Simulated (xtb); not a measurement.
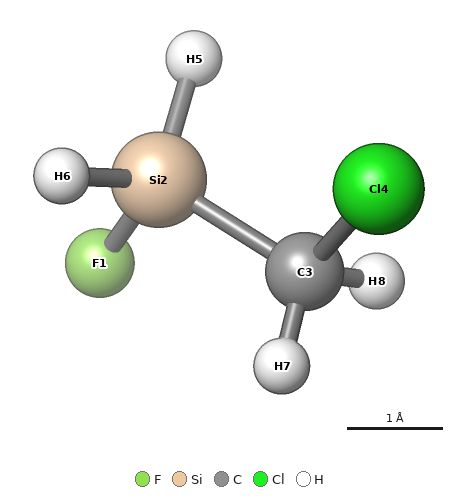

Fig. 1: The input geometry (ball-and-stick view, seen at a tilt; atoms are numbered from 1 in the order of the input).

## CH4ClFSi: geometry relaxation (part 1 of 2)

The run: geometry relaxation of CH4ClFSi, SMILES F[SiH2]CCl. Method and program: GFN-FF (xtb 6.7.1).

The geometry comes from this level: GFN2-xTB.

Log:
```
* xtb version 6.7.1
   ID    Z sym.   atoms
    1    9 F      1
    2   14 Si     2
    3    6 C      3
    4   17 Cl     4
    5    1 H      5-8

           -------------------------------------------------
          |                Calculation Setup                |
           -------------------------------------------------

          program call               : xtb input.xyz --opt tight --gfnff --parallel 1
          coordinate file            : input.xyz
          omp threads                :                     1

          charge from .CHRG file: 0

          ==================== Thresholds ====================
          CN  :   150.00000
          rep :   500.00000
          disp:  2500.00000
          HB1 :   250.00000
          HB2 :   450.00000

          Pauling EN used:
          Z : 1  EN :  2.20
          Z : 6  EN :  2.55
          Z : 9  EN :  3.98
          Z :14  EN :  1.90
          Z :17  EN :  3.16
          electric field strengths (au): 0.000

           -------------------------------------------------
          |           Force Field Initialization            |
           -------------------------------------------------

          distances ...
          ----------------------------------------
          generating topology and atomic info file ...
          pair mat ...
          computing topology distances matrix with Floyd-Warshall algo ...
          making topology EEQ charges ...
          #fragments for EEQ constrain: 1
          ----------------------------------------
          generating topology and atomic info file ...
          pair mat ...
          computing topology distances matrix with Floyd-Warshall algo ...
          making topology EEQ charges ...
          #fragments for EEQ constrain: 1
          rings ...
          # BATM   18
          # H in HB   4

  atom   neighbors  erfCN metchar sp-hybrid imet pi  qest     coordinates
    1  F       1    0.98   0.00         0    0    0  -0.318   -3.146810    2.405054   -0.242546
    2  Si      4    3.53   0.07         3    0    0   0.256   -0.180185    1.737603   -0.410089
    3  C       4    3.48   0.00         3    0    0  -0.036    0.047961   -1.758050    0.426587
    4  Cl      1    1.08   0.00         0    0    0  -0.093    3.281944   -2.738572    0.336900
    5  H       1    0.96   0.01         0    0    0   0.025    0.546433    2.189550   -3.016740
    6  H       1    0.96   0.01         0    0    0   0.025    1.049894    3.299292    1.480903
    7  H       1    0.97   0.00         0    0    0   0.070   -0.635024   -2.171617    2.322719
    8  H       1    0.97   0.00         0    0    0   0.070   -0.964214   -2.963261   -0.897752

          #atoms :   8
          #bonds :   7
          #angl  :   12
          #tors  :   9
          #nmol  :   1
          #optfrag :   1
           -------------------------------------------------
          |                   G F N - F F                   |
          |          A general generic force-field          |
          |                  Version 1.0.3                  |
           -------------------------------------------------
          Number of HB bonds (bound hydrogen)     60
          Number of HB bonds (unbound hydrogen)   12
          Number of XB bonds                      0

 E+G (total)                   0 d,  0 h,  0 min,  0.000 sec
 distance/D3 list               ...        0 min,  0.000 sec (  0.768%)
 non bonded repulsion           ...        0 min,  0.000 sec ( 13.495%)
 dCN                            ...        0 min,  0.000 sec (  2.981%)
 EEQ energy and q               ...        0 min,  0.000 sec (  8.379%)
 D3                             ...        0 min,  0.000 sec (  9.991%)
 EEQ gradient                   ...        0 min,  0.000 sec (  6.031%)
 bonds                          ...        0 min,  0.000 sec (  6.783%)
 bend and torsion               ...        0 min,  0.000 sec ( 20.389%)
 bonded ATM                     ...        0 min,  0.000 sec (  4.578%)
 HB/XB (incl list setup)        ...        0 min,  0.000 sec ( 19.956%)

         :::::::::::::::::::::::::::::::::::::::::::::::::::::
         ::                     SUMMARY                     ::
         :::::::::::::::::::::::::::::::::::::::::::::::::::::
         :: total energy              -0.824083636992 Eh    ::
         :: gradient norm              0.034896475970 Eh/a0 ::
         ::.................................................::
         :: bond energy               -0.836592883270 Eh    ::
         :: angle energy               0.016223787734 Eh    ::
         :: torsion energy             0.000006133490 Eh    ::
         :: repulsion energy           0.035337376858 Eh    ::
         :: electrostat energy        -0.035979230602 Eh    ::
         :: dispersion energy         -0.003391059252 Eh    ::
         :: HB energy                 -0.000003913970 Eh    ::
         :: XB energy                  0.000000000000 Eh    ::
         :: bonded atm energy          0.000316152020 Eh    ::
         :: external energy            0.000000000000 Eh    ::
         :: add. restraining           0.000000000000 Eh    ::
         :: total charge              -0.000000000000 e     ::
         :::::::::::::::::::::::::::::::::::::::::::::::::::::

      -----------------------------------------------------------
     |                   =====================                   |
     |                        A N C O P T                        |
     |                   =====================                   |
     |               Approximate Normal Coordinate               |
     |                Rational Function Optimizer                |
      -----------------------------------------------------------
      -----------------------------------------------------------
     |                   =====================                   |
     |                        A N C O P T                        |
     |                   =====================                   |
     |               Approximate Normal Coordinate               |
     |                Rational Function Optimizer                |
      -----------------------------------------------------------

          ...................................................
          :                      SETUP                      :
          :.................................................:
          :   optimization level             tight          :
          :   max. optcycles                   200          :
          :   ANC micro-cycles                  20          :
          :   degrees of freedom                18          :
          :.................................................:
          :   RF solver                   davidson          :
          :   write xtbopt.log                true          :
          :   linear?                        false          :
          :   energy convergence         0.1000000E-05 Eh   :
          :   grad. convergence          0.8000000E-03 Eh/α :
          :   maxmium RF displ.          1.0000000          :
          :   Hlow (freq-cutoff)         0.1000000E-01      :
          :   Hmax (freq-cutoff)         5.0000000          :
          :   S6 in model hess.         20.0000000          :
          ...................................................

generating ANC from exact Hessian ...
Using GFN-FF Lindh-Hessian
 Shifting diagonal of input Hessian by    7.9512376458785623E-003
 Lowest  eigenvalues of input Hessian
    0.000000    0.000000    0.000000    0.000000    0.000000    0.000000
    0.010000    0.033845    0.034699    0.056566    0.076744    0.097975
    0.123501    0.150480    0.162215    0.215849    0.253400    0.343676
 Highest eigenvalues
    0.606735    0.829903    1.127451    1.245861    1.296166    1.854479

........................................................................
.............................. CYCLE    1 ..............................
........................................................................
     iter. time                 ...        0 min,  0.000 sec
 * total energy  :    -0.8240836 Eh     change        0.0000000E+00 Eh
   gradient norm :     0.0348965 Eh/α   predicted     0.0000000E+00 (   0.00%)
   displ. norm   :     0.0657167 α      lambda       -0.1728999E-02
   maximum displ.:     0.0415304 α      in ANC's #13, #5, #7, ...

........................................................................
.............................. CYCLE    2 ..............................
........................................................................
     iter. time                 ...        0 min,  0.000 sec
 * total energy  :    -0.8254322 Eh     change       -0.1348546E-02 Eh
   gradient norm :     0.0207040 Eh/α   predicted    -0.8682333E-03 ( -35.62%)
   displ. norm   :     0.0968123 α      lambda       -0.1422704E-02
   maximum displ.:     0.0572231 α      in ANC's #7, #13, #10, ...

........................................................................
.............................. CYCLE    3 ..............................
........................................................................
     iter. time                 ...        0 min,  0.000 sec
 * total energy  :    -0.8261993 Eh     change       -0.7671448E-03 Eh
   gradient norm :     0.0070261 Eh/α   predicted    -0.7180183E-03 (  -6.40%)
   displ. norm   :     0.0286391 α      lambda       -0.1068608E-03
   maximum displ.:     0.0207061 α      in ANC's #7, #5, #4, ...

........................................................................
.............................. CYCLE    4 ..............................
........................................................................
     iter. time                 ...        0 min,  0.000 sec
 * total energy  :    -0.8262866 Eh     change       -0.8728428E-04 Eh
   gradient norm :     0.0046526 Eh/α   predicted    -0.5347436E-04 ( -38.74%)
   displ. norm   :     0.0607314 α      lambda       -0.1535598E-03
   maximum displ.:     0.0399264 α      in ANC's #7, #5, #4, ...

........................................................................
.............................. CYCLE    5 ..............................
........................................................................
     iter. time                 ...        0 min,  0.000 sec
 * total energy  :    -0.8263707 Eh     change       -0.8405190E-04 Eh
   gradient norm :     0.0014008 Eh/α   predicted    -0.7706228E-04 (  -8.32%)
   displ. norm   :     0.0227202 α      lambda       -0.9076935E-05
   maximum displ.:     0.0142349 α      in ANC's #4, #7, #3, ...

........................................................................
.............................. CYCLE    6 ..............................
........................................................................
     iter. time                 ...        0 min,  0.000 sec
 * total energy  :    -0.8263798 Eh     change       -0.9133096E-05 Eh
   gradient norm :     0.0012515 Eh/α   predicted    -0.4539093E-05 ( -50.30%)
   displ. norm   :     0.0187206 α      lambda       -0.5582483E-05
   maximum displ.:     0.0122660 α      in ANC's #4, #3, #7, ...
```

Cost: the xtb run behind this (8 atoms in its input) took 0.03 s of wall time on one thread of Intel Xeon Platinum 8259CL (Skylake/Cascade Lake). Launch command: `xtb input.xyz --opt tight --gfnff --parallel 1 | tee out.txt`. The host was shared with other jobs.
